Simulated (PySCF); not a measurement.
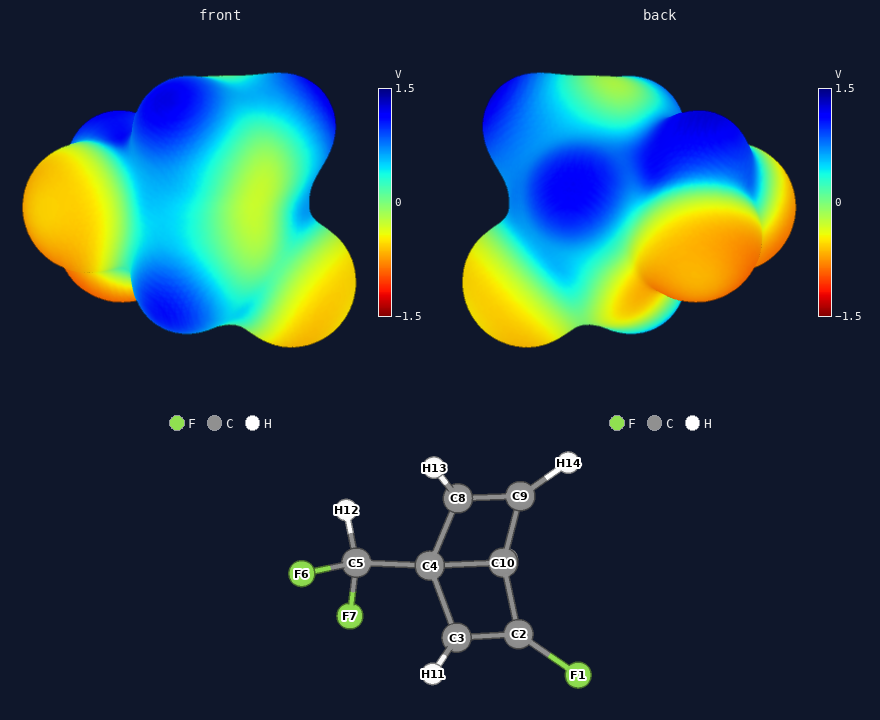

The picture shows: C7H5F3. The electrostatic potential painted on the density surface at 0.002 e/bohr³, seen from the front and from behind; red is negative and blue positive. The bare structure is drawn below in the same view.

Geometry: GFN2-xTB.

These are results of PySCF 2.14.0, PBE0/def2-SVPD, SCF density, gas phase, not measurements.

The calculation's input:

```
{"job": {"kind": "uv", "xc": "PBE0", "basis": "def2-SVPD", "nstates": 6, "ntriplets": 2}, "charge": 0, "multiplicity": 1}
F      0.456260     1.680986    -2.532721
C      0.115491     0.972539    -1.462068
C     -0.957775     0.276800    -1.107291
C     -0.307725    -0.178340     0.191210
C     -1.023242     0.061793     1.496144
F     -2.151573    -0.685459     1.576452
F     -1.415168     1.354529     1.607016
C      0.592715    -1.394668     0.053420
C      1.654789    -0.690897    -0.324048
C      0.946026     0.646048    -0.248859
H     -1.914030     0.053576    -1.533046
H     -0.400270    -0.176964     2.373795
H      0.370132    -2.434846     0.186609
H      2.654163    -0.930117    -0.629884
H      1.375794     1.453009     0.331360
```

Run with:

```sh
OMP_NUM_THREADS=1 python probes_run.py task.json out
```

> Describe the electrostatic potential map.

The most negative region (about −0.9 V) lies over F6 and F7, the most positive (about +1.2 V) over H12, H13 and H14.

Time and hardware: the TDDFT PBE0/def2-SVPD run behind this (15 atoms in its input) needed 61 s of wall time on one thread of Arm Neoverse V2, with a peak memory of 0.99 GiB. The host was shared with other jobs, which can slow a run.
